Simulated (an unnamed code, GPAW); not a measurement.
## Screening of a field by 1T-SnSTe monolayer

Aim: the dipole that a field along the normal induces in 1T-SnSTe monolayer.

Program: GPAW 26.7.0 and the unnamed code. Level of theory: unnamed-code plane waves; layer without images along its normal, relaxation of atoms and in-plane cell, in the first sound run; inputs show where later runs differ. Results are calculated unless marked as measured.

## Step 1: The structure

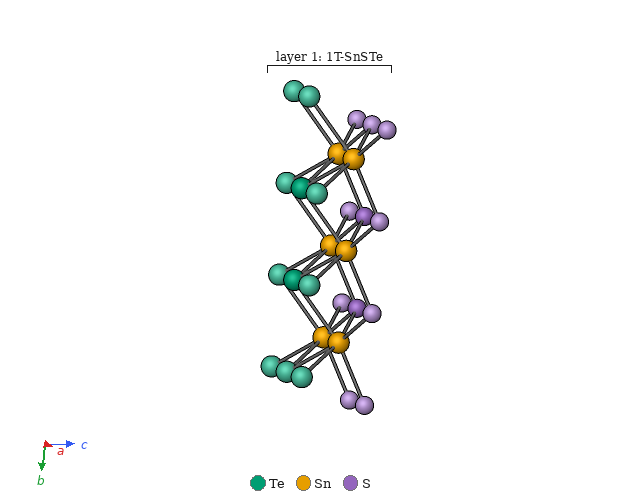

The starting structure, seen from the side, with the c axis across the page (tellurium teal, tin orange, sulfur purple). 1×2×1 cells are drawn. Some periodic images of atoms are drawn too.

The cell holds 3 atoms: 1 Te, 1 Sn and 1 S. Its edges and angles: a = 3.742 Å, b = 3.742 Å, c = 18.431 Å, α = 90.0°, β = 90.0°, γ = 120.0°. Vacuum lies along c.

## Step 2: Relaxation

The atoms are relaxed first, since the surface dipole, and with it the work function, follows the positions of the outer layers.

The input, input.yaml:

```yaml
crystal:
  lattice:
    - [3.7422765, 0.0, 0.0]
    - [-1.87113825, 3.240906517, 0.0]
    - [0.0, 0.0, 18.4305228466]
  atoms:
    - { symbol: Te, position: [0.6666666667, 0.3333333333, 0.4340625639] }
    - { symbol: Sn, position: [0.0, 0.0, 0.5174077663] }
    - { symbol: S, position: [0.3333333333, 0.6666666667, 0.5659374361] }
  periodic: [true, true, false]
kpoints:
  mp_grid: { grid: [9, 9, 1] }
hamiltonian:
  xc: pbe
scf:
  occupations: { method: fermi_dirac, width: 0.05 }
relax:
  f_tol: 0.01
  max_steps: 90
  cell: {}
```

On the command line:

```bash
$ dft run input.yaml --threads 4 --pin off --max-ram 8192MiB --backend cpu --events-out ev --progress --plain --runs-dir out
```

Numbers of over 12 decimals in the logs are rounded to 6 here.

What it wrote:

```text
Warning: crystal.periodic: the lattice vector that does not repeat stood 0.000° off the slab's normal, 18.431 Å along it as the deck builds it. The run solves the slab on a vector along the normal, 28.661 Å long, with every atom where it was (on the deck's vector they left 16.00 Å outside them, and the widest stretch free of ions among them is 1.54 Å). A fractional position that the run reports is one of the run's ce [...]
crystal.periodic: the lattice vector that does not repeat stood 0.000° off the slab's normal, 18.431 Å along it as the deck builds it. The run solves the slab on a vector along the normal, 28.661 Å long, with every atom where it was (on the deck's vector they left 16.00 Å outside them, and the widest stretch free of ions among them is 1.54 Å). A fractional position that the run reports is one of the run's cell, which [...]
Engine: dft, x86_64-unknown-linux-gnu
Pseudopotentials: kind: paw
Pseudopotential: Te, paw, valence charge 16, recommended cutoff 420 eV (normal), Te.paw
Pseudopotential: Sn, paw, valence charge 14, recommended cutoff 420 eV (normal), Sn.paw
Pseudopotential: S, paw, valence charge 6, recommended cutoff 420 eV (normal), S.paw
Functional definition: PBE
  parameter kappa = 0.804
  parameter beta = 0.066725
  exchange = pbe_x(kappa = kappa, mu = beta*pi^2/3)
  correlation = pbe_c(beta = beta)
Crystal: 3 atoms, lattice volume = 347.612 Å³
Basis set: ecut = 420 eV, 6827 PW (Γ), exchange–correlation on 54×54×384 points (8 copies of the dense FFT grid, shifted against one another)
Bands: 22, of which v1, the nominal top of the filled ones, is band 18 counted from 1 (17 counted from 0)
Symmetry: 6 space group operations
Space group: P3m1 (ITA 156), of the structure as read, at distance tolerance 7.0e-5 Å
k-points: 12 of 81 (time reversal used)
Non-local potential: Te, projectors of the file, l = 0: 2, l = 1: 2, l = 2: 2, l = 3: 2
Non-local potential: Sn, projectors of the file, l = 0: 2, l = 1: 2, l = 2: 2, l = 3: 2
Non-local potential: S, projectors of the file, l = 0: 2, l = 1: 2, l = 2: 2
PAW form: soft (Blöchl's): semilocal exchange-correlation on the pseudo side does not see the compensation charge
PAW one-centre angular grid: Te, 590 points (default); XC on 64 Gauss nodes
PAW one-centre angular grid: Sn, 590 points (default); XC on 64 Gauss nodes
PAW one-centre angular grid: S, 110 points (default); XC on 64 Gauss nodes
Initial density: superposition of atomic densities (neutral atoms: chi_scale 0, normalization atom), corrected by the library's trained network
Initial wavefunctions: pseudopotential atomic-orbital guess
Functional: x = pbe(κ = 0.804, μ = 0.219515), c = pbe(β = 0.066725)
SCF iter   1: F=—  HF=-13903.935077 eV  |F-HF|=—  |Δ(HF+E_count)|=         —  Δρ=2.05e-3  dr2=3.40e-2  ethr=1.77e-3  ⟨swp⟩=16.0  Hψ=2417  notcnv=0
preconditioner: auto → none  [insulator: Δε(μ)=0.761 eV  Ē_g=10.085 eV  σ=0.050 eV  W_gap=1.00  n_scr=16 (ndim 8)  ℏωp=8.0 eV  f_vac=0.773  D(μ)=0.00/eV (n_scr^D=0)  ε∞_Penn≈1.6]
SCF iter   2: F=—  HF=-13903.948793 eV  |F-HF|=—  |Δ(HF+E_count)|=   1.37e-2  Δρ=1.83e-3  dr2=1.76e-1  ethr=9.45e-5  ⟨swp⟩=5.8  Hψ=929  notcnv=0
SCF iter   3: F=—  HF=-13903.931827 eV  |F-HF|=—  |Δ(HF+E_count)|=   1.70e-2  Δρ=9.68e-4  dr2=2.93e-2  ethr=9.45e-5  ⟨swp⟩=5.6  Hψ=773  notcnv=0  defer=1
SCF iter   4: F=—  HF=-13903.928749 eV  |F-HF|=—  |Δ(HF+E_count)|=   3.08e-3  Δρ=4.01e-4  dr2=1.61e-3  ethr=8.13e-5  ⟨swp⟩=2.7  Hψ=393  notcnv=0
SCF iter   5: F=—  HF=-13903.928874 eV  |F-HF|=—  |Δ(HF+E_count)|=   1.25e-4  Δρ=1.10e-4  dr2=3.06e-5  ethr=4.48e-6  ⟨swp⟩=3.7  Hψ=563  notcnv=0
SCF iter   6: F=—  HF=-13903.929015 eV  |F-HF|=—  |Δ(HF+E_count)|=   1.40e-4  Δρ=2.61e-5  dr2=1.81e-6  ethr=8.51e-8  ⟨swp⟩=4.0  Hψ=664  notcnv=0
SCF iter   7: F=-13903.929023 eV  HF=-13903.929023 eV  |F-HF|=1.49e-7  |Δ(HF+E_count)|=   7.96e-6  Δρ=5.18e-6  dr2=7.80e-8  ethr=2.78e-10  ⟨swp⟩=6.2  Hψ=1627  notcnv=0
SCF 1 converged in 7 iterations: F = -13903.929023 eV  dr2 = 7.80e-8
  greatest PAW one-centre occupation: 0.998 electrons in one spin orbital (limit 2), on the Te atom at site 0 (counted from 0), in its partial waves of l = 2
relax step   1: F+E_penalty+E_count = -13903.92902268 eV  Δ(F+E_penalty+E_count) = +0.000e0 eV  max|allowed force component| = 5.661e0 eV/Å  Δτ_max = 0.0000 Å  P = +21.748 N/m  Ω = 347.612 Å³  fix = [c, alpha, beta]  reactions: c +0.000 N/m  (7 SCF iters, dr2 threshold 1.00e-7 eV, accepted)
Crystal: 3 atoms, lattice volume = 355.731 Å³
Basis set: ecut = 420 eV, 7007 PW (Γ), exchange–correlation on 54×54×384 points (8 copies of the dense FFT grid, shifted against one another)
Initial density: handed on by an earlier stage of this run
Initial wavefunctions: those handed on with the density
iter 1 solved again at ethr=3.19e-4 eV; its pass at ethr=3.10e-3 eV (dr2=1.15e-1 eV) is discarded
SCF iter   1: F=—  HF=-13905.759778 eV  |F-HF|=—  |Δ(HF+E_count)|=         —  Δρ=4.76e-3  dr2=1.12e-1  ethr=3.19e-4  ⟨swp⟩=2.2  Hψ=2247  notcnv=0
preconditioner: auto → LDOS  [metal: Δε(μ)=0.078 eV  Ē_g=9.501 eV  σ=0.050 eV  W_gap=0.33  n_scr=16 (ndim 8)  ℏωp=7.9 eV  f_vac=0.761  D(μ)=1.45/eV (n_scr^D=6)  β→1.0]
SCF iter   2: F=—  HF=-13905.758399 eV  |F-HF|=—  |Δ(HF+E_count)|=   1.38e-3  Δρ=3.02e-3  dr2=7.77e-2  ethr=3.10e-4  ⟨swp⟩=5.2  Hψ=707  notcnv=0
SCF iter   3: F=—  HF=-13905.736332 eV  |F-HF|=—  |Δ(HF+E_count)|=   2.21e-2  Δρ=6.58e-4  dr2=2.49e-3  ethr=2.16e-4  ⟨swp⟩=3.8  Hψ=497  notcnv=0
SCF iter   4: F=—  HF=-13905.736254 eV  |F-HF|=—  |Δ(HF+E_count)|=   7.85e-5  Δρ=1.94e-4  dr2=1.78e-4  ethr=6.91e-6  ⟨swp⟩=3.2  Hψ=526  notcnv=0
SCF iter   5: F=—  HF=-13905.736314 eV  |F-HF|=—  |Δ(HF+E_count)|=   5.96e-5  Δρ=1.22e-4  dr2=5.98e-5  ethr=4.94e-7  ⟨swp⟩=3.0  Hψ=522  notcnv=0
SCF iter   6: F=—  HF=-13905.736295 eV  |F-HF|=—  |Δ(HF+E_count)|=   1.89e-5  Δρ=2.05e-5  dr2=1.40e-6  ethr=1.66e-7  ⟨swp⟩=2.9  Hψ=490  notcnv=0
SCF iter   7: F=—  HF=-13905.736296 eV  |F-HF|=—  |Δ(HF+E_count)|=   1.50e-6  Δρ=6.33e-6  dr2=4.53e-7  ethr=8.33e-10  ⟨swp⟩=8.0  Hψ=1362  notcnv=0
SCF iter   8: F=-13905.736296 eV  HF=-13905.736296 eV  |F-HF|=6.34e-8  |Δ(HF+E_count)|=   1.01e-7  Δρ=1.59e-6  dr2=1.82e-8  ethr=8.33e-10  ⟨swp⟩=5.3  Hψ=975  notcnv=0
SCF 2 converged in 8 iterations: F = -13905.736296 eV  dr2 = 1.82e-8
[...]
SCF iter   3: F=—  HF=-13906.511809 eV  |F-HF|=—  |Δ(HF+E_count)|=   4.52e-2  Δρ=7.13e-4  dr2=4.14e-3  ethr=4.76e-4  ⟨swp⟩=3.8  Hψ=520  notcnv=0
SCF iter   4: F=—  HF=-13906.511717 eV  |F-HF|=—  |Δ(HF+E_count)|=   9.15e-5  Δρ=2.78e-4  dr2=4.57e-4  ethr=1.15e-5  ⟨swp⟩=3.2  Hψ=522  notcnv=0
SCF iter   5: F=—  HF=-13906.511597 eV  |F-HF|=—  |Δ(HF+E_count)|=   1.21e-4  Δρ=6.75e-5  dr2=1.97e-5  ethr=1.27e-6  ⟨swp⟩=3.1  Hψ=481  notcnv=0
SCF iter   6: F=—  HF=-13906.511609 eV  |F-HF|=—  |Δ(HF+E_count)|=   1.28e-5  Δρ=2.21e-5  dr2=3.81e-6  ethr=5.47e-8  ⟨swp⟩=3.6  Hψ=545  notcnv=0
SCF iter   7: F=-13906.511611 eV  HF=-13906.511610 eV  |F-HF|=6.07e-7  |Δ(HF+E_count)|=   1.00e-6  Δρ=8.36e-6  dr2=1.81e-7  ethr=8.33e-10  ⟨swp⟩=5.2  Hψ=1465  notcnv=0
SCF 3 converged in 7 iterations: F = -13906.511611 eV  dr2 = 1.81e-7
relax step   3: F+E_penalty+E_count = -13906.51161096 eV  Δ(F+E_penalty+E_count) = -7.753e-1 eV  max|allowed force component| = 1.262e0 eV/Å  Δτ_max = 0.1947 Å  P = +4.129 N/m  Ω = 356.992 Å³  energy of the carried Pulay correction = -8.964e-4 eV  fix = [c, alpha, beta]  reactions: c +0.000 N/m  (7 SCF iters, dr2 threshold 3.00e-7 eV, accepted)
[...]
relax step   4: F+E_penalty+E_count = -13906.62083967 eV  Δ(F+E_penalty+E_count) = -1.092e-1 eV  max|allowed force component| = 5.194e-1 eV/Å  Δτ_max = 0.2000 Å  P = +0.633 N/m  Ω = 360.375 Å³  energy of the carried Pulay correction = -1.214e-3 eV  fix = [c, alpha, beta]  reactions: c +0.000 N/m  (7 SCF iters, dr2 threshold 3.00e-7 eV, accepted)
[...]
relax step   5: F+E_penalty+E_count = -13906.66361406 eV  Δ(F+E_penalty+E_count) = -4.277e-2 eV  max|allowed force component| = 1.849e-1 eV/Å  Δτ_max = 0.1073 Å  P = +1.355 N/m  Ω = 363.389 Å³  energy of the carried Pulay correction = -1.494e-3 eV  fix = [c, alpha, beta]  reactions: c +0.000 N/m  (6 SCF iters, dr2 threshold 3.00e-7 eV, accepted)
[...]
relax step   6: F+E_penalty+E_count = -13906.67958638 eV  Δ(F+E_penalty+E_count) = -1.597e-2 eV  max|allowed force component| = 4.094e-2 eV/Å  Δτ_max = 0.0142 Å  P = +0.262 N/m  Ω = 372.885 Å³  energy of the carried Pulay correction = -2.362e-3 eV  fix = [c, alpha, beta]  reactions: c +0.000 N/m  (7 SCF iters, dr2 threshold 3.00e-7 eV, accepted)
[...]
relax step   7: F+E_penalty+E_count = -13906.68019683 eV  Δ(F+E_penalty+E_count) = -6.105e-4 eV  max|allowed force component| = 1.625e-2 eV/Å  Δτ_max = 0.0093 Å  P = +0.026 N/m  Ω = 375.792 Å³  energy of the carried Pulay correction = -2.623e-3 eV  fix = [c, alpha, beta]  reactions: c +0.000 N/m  (6 SCF iters, dr2 threshold 1.11e-7 eV, accepted)
[...]
relax step   8: F+E_penalty+E_count = -13906.68022113 eV  Δ(F+E_penalty+E_count) = -2.430e-5 eV  max|allowed force component| = 1.127e-2 eV/Å  Δτ_max = 0.0030 Å  P = -0.008 N/m  Ω = 375.780 Å³  energy of the carried Pulay correction = -2.622e-3 eV  fix = [c, alpha, beta]  reactions: c -0.000 N/m  (5 SCF iters, dr2 threshold 1.65e-8 eV, accepted)
[...]
relax step   9: F+E_penalty+E_count = -13906.68022893 eV  Δ(F+E_penalty+E_count) = -7.803e-6 eV  max|allowed force component| = 6.677e-4 eV/Å  Δτ_max = 0.0010 Å  P = -0.000 N/m  Ω = 375.785 Å³  energy of the carried Pulay correction = -2.623e-3 eV  fix = [c, alpha, beta]  reactions: c -0.000 N/m  (5 SCF iters, dr2 threshold 7.94e-9 eV, accepted)
Initial wavefunctions: pseudopotential atomic-orbital guess (no wavefunctions were taken with the density)
iter 1 solved again at ethr=2.48e-6 eV; its pass at ethr=3.10e-3 eV (dr2=8.92e-4 eV) is discarded
SCF iter   1: F=—  HF=-13906.679202 eV  |F-HF|=—  |Δ(HF+E_count)|=         —  Δρ=1.14e-4  dr2=1.69e-6  ethr=2.48e-6  ⟨swp⟩=4.6  Hψ=2975  notcnv=0
eigensolver tolerance schedule: the retry pair's looser diagonalisation over-reported the residual by 527.12 of it (diagonalisation noise at 0.73 of the residual, at the tolerance the schedule requests for it); recorded, not acted on — ethr = c·dr2/N_el stays at c = 1.0e-1
preconditioner: auto → LDOS  [insulator: Δε(μ)=0.280 eV  Ē_g=8.577 eV  σ=0.050 eV  W_gap=0.69  n_scr=16 (ndim 8)  ℏωp=7.7 eV  f_vac=0.747  D(μ)=0.80/eV (n_scr^D=4)  ε∞_Penn≈1.8  β→1.0]
SCF iter   2: F=—  HF=-13906.681700 eV  |F-HF|=—  |Δ(HF+E_count)|=   2.50e-3  Δρ=1.20e-5  dr2=5.15e-7  ethr=4.69e-9  ⟨swp⟩=4.2  Hψ=748  notcnv=0
SCF iter   3: F=—  HF=-13906.681693 eV  |F-HF|=—  |Δ(HF+E_count)|=   6.20e-6  Δρ=4.79e-6  dr2=1.92e-7  ethr=1.43e-9  ⟨swp⟩=2.4  Hψ=507  notcnv=0
SCF iter   4: F=—  HF=-13906.681699 eV  |F-HF|=—  |Δ(HF+E_count)|=   5.32e-6  Δρ=1.40e-6  dr2=2.29e-8  ethr=5.34e-10  ⟨swp⟩=3.7  Hψ=520  notcnv=0
SCF iter   5: F=—  HF=-13906.681699 eV  |F-HF|=—  |Δ(HF+E_count)|=   5.45e-7  Δρ=3.54e-7  dr2=5.25e-10  ethr=6.35e-11  ⟨swp⟩=3.1  Hψ=563  notcnv=0
SCF iter   6: F=—  HF=-13906.681699 eV  |F-HF|=—  |Δ(HF+E_count)|=   1.13e-7  Δρ=1.05e-7  dr2=9.38e-11  ethr=1.46e-12  ⟨swp⟩=3.2  Hψ=575  notcnv=0
SCF iter   7: F=-13906.681699 eV  HF=-13906.681699 eV  |F-HF|=3.10e-9  |Δ(HF+E_count)|=   1.27e-8  Δρ=3.25e-8  dr2=8.49e-12  ethr=1.00e-12  ⟨swp⟩=9.3  Hψ=1598  notcnv=0
SCF 10 converged in 7 iterations: F = -13906.681699 eV  dr2 = 8.49e-12
relax step  10: F+E_penalty+E_count = -13906.68169930 eV  Δ(F+E_penalty+E_count) = -1.470e-3 eV  max|allowed force component| = 1.023e-3 eV/Å  Δτ_max = 0.0000 Å  P = -0.020 N/m  Ω = 375.785 Å³  fix = [c, alpha, beta]  reactions: c -0.000 N/m  stress off target by 2.00e-2 N/m on what of the cell is left free  SCF on the basis re-selected at this cell (its energy is not comparable with the rows above)  (7 SCF iters)
basis re-selected at this cell: Δ(F+E_penalty+E_count) = -1.470e-3 eV, ΔP = -0.020 N/m vs the last step (what re-selecting the basis moved, of the pressure what is left beyond the Pulay correction that the steps carried, after the strain that the cell walked since its last selection, with what the two solves' SCF thresholds leave and, on support functions, any second-order correction that the steps lacked; it is no m [...]
SCF converged after 7 iterations
Free energy (F): -13906.681699 eV
Harris-Foulkes:  -13906.681699 eV  (|F-HF|=3.10e-9)
Internal energy: -13906.674826 eV  (E = F + TS)
E sigma→0 (E₀):  -13906.678263 eV
Entropy (-TS):   -0.006873 eV (-2.291 meV/atom)
Fermi energy:    -5.163688 eV
--- Per-component energies (eV) ---
  E_band       = -855.574682
  E_kinetic    = 472.163773
  E_local      = -52422.942968  (includes V_loc(G=0)·N_el)
  E_nonlocal   = -312.781090
  E_hartree    = 26219.382129
  E_xc         = -601.591573
  E_vxc        = -284.748562  (∫ρ·V_xc dr)
  E_paw        = -9402.703847  (= ΣΔE_a)
  E_vpaw       = -746.030300  (= ΣTr[D̂ρ^β])
  E_aug_tail   = -0.000198  (compensation charges beyond the density's cutoff)
  E_ewald      = 22141.798948
  E_smearing   = -0.006873  (= −TS)
  E_closure    = -0.000000  (closes the sum)
  Σ components = -13906.681699   (vs F -13906.681699, Δ=0.00e0)
--- Forces (eV/Å), atoms counted from 1 ---
  atom   1  Te     0.00000000     0.00000000     0.00102325
  atom   2  Sn    -0.00000000     0.00000000    -0.00048367
  atom   3  S      0.00000000     0.00000000    -0.00054016
  max |Σ_I F_I| component: 5.86e-7 eV/Å
--- 2D stress c σ (N/m, compression-positive) ---
       -0.019985      -0.000000       0.000000
       -0.000000      -0.019985       0.000000
        0.000000       0.000000      -0.000000
  P = ½ c Tr σ = -0.0200 N/m
--- Relaxed structure (9 steps of the walk, 9 accepted, 1 SCFs on fresh bases) ---
  F+E_penalty+E_count = -13906.68169930 eV   max|allowed force component| = 1.023e-3 eV/Å   (the final SCF, on the basis selected at the relaxed cell)
  cell:  # Å, volume = 375.7849 Å³
    - [3.890974, 5.502918280364947e-18, 0]
    - [-1.945487, 3.369682, 0]
    - [0, 0, 28.661046]
  atoms:
    - { symbol: Te, position: [0.666667, 0.333333, 0.264467] }
    - { symbol: Sn, position: [-1.5769216045026006e-18, 0, 0.330865] }
    - { symbol: S, position: [0.333333, 0.666667, 0.380438] }
```

Wall time 25 s (4 threads of Intel Xeon 6975P-C (Granite Rapids), shared host); peak memory 0.72 GiB; 85 s of CPU time.

The steps of the relaxation:

```tsv
step	energy less that of the first step (eV)	largest force component (eV/Å)	volume (Å³)
1	0.0000	5.6611	347.61
2	-1.8073	3.6838	355.73
3	-2.5826	1.2618	356.99
4	-2.6918	0.5194	360.37
5	-2.7346	0.1849	363.39
6	-2.7506	0.0409	372.88
7	-2.7512	0.0163	375.79
8	-2.7512	0.0113	375.78
9	-2.7512	0.0007	375.78
10*	-2.7527	0.0010	375.78
```

Relaxation steps marked * repeat the geometry before them on a plane-wave basis chosen anew for their cell, so energy and pressure can jump there.

The run keeps the 6 symmetry operations that it works with, so distortions that break them were not tested.

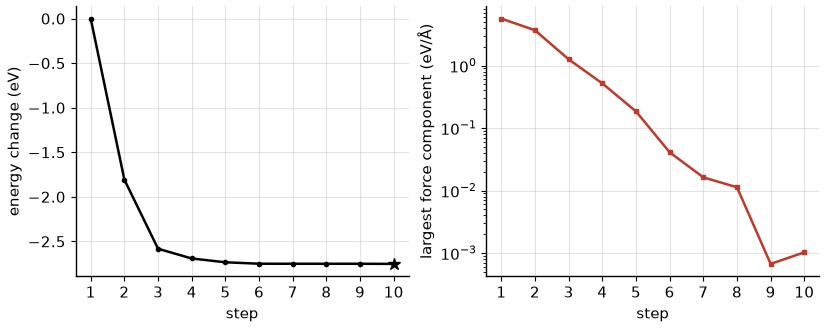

Energy and largest force along the relaxation. Stars mark steps on a basis chosen anew.

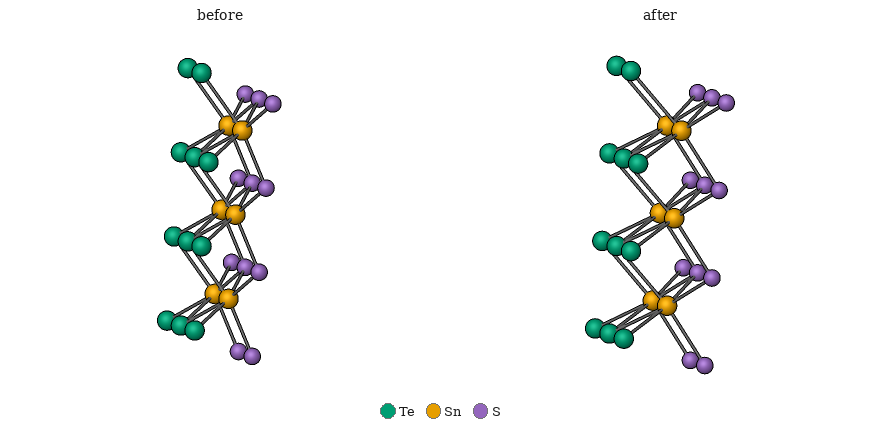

The structure before and after the relaxation, drawn at the same scale.

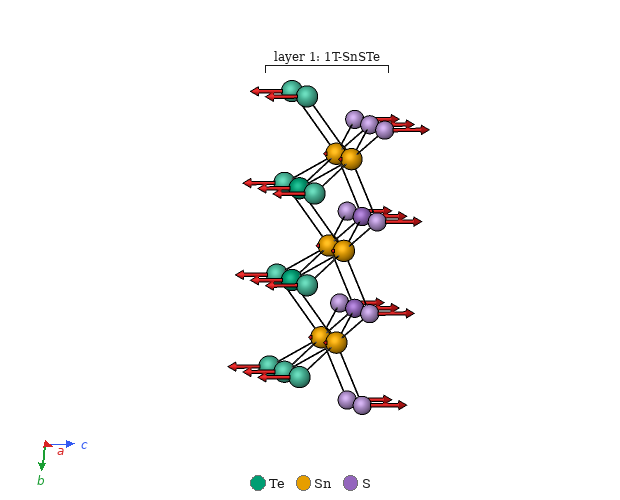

Displacements in the relaxation, exaggerated, measured against the changing cell; the longest in the cell stands for 0.47 Å. 1×2×1 cells are drawn. Some periodic images of atoms are drawn too.

```tsv
cell as run	before	after	change
a (Å)	3.742	3.891	+4.0 %
b (Å)	3.742	3.891	+4.0 %
```

The atoms that moved most (Å, along periodic axes as changes of fractional coordinates times the final cell, across vacuum about the mean position):

```tsv
atom	dx	dy	dz	length
S3	0.000	0.000	0.473	0.473
Te1	0.000	0.000	-0.420	0.420
Sn2	0.000	0.000	-0.053	0.053
```

The relaxed structure:

```cif
data_structure
_symmetry_space_group_name_H-M 'P 1'
_symmetry_Int_Tables_number 1
_cell_length_a 3.8910
_cell_length_b 3.8910
_cell_length_c 28.6610
_cell_angle_alpha 90.000
_cell_angle_beta 90.000
_cell_angle_gamma 120.000
_cell_volume 375.78
loop_
_atom_site_label
_atom_site_type_symbol
_atom_site_fract_x
_atom_site_fract_y
_atom_site_fract_z
_atom_site_occupancy
Te1 Te 0.66667 0.33333 0.26447 1
Sn2 Sn 0.00000 0.00000 0.33087 1
S3 S 0.33333 0.66667 0.38044 1
```

This step gave:

* free energy: -13906.6817 eV
* smearing term TS: 0.006873 eV
* symmetry operations: 6

The relaxation lowered the energy of the cell by 2.75 eV.

(Continued in part 2 of 2.)

[Logs are printed without paths, hosts, clocks, repeated set-up lines and the standing remarks that a program may print on its own settings, such as how far it seeks lower states.]

[Hosts, paths, dates, database ids (printed as entryN), source tags and the programs' standing remarks are cut or masked in the printed files.]
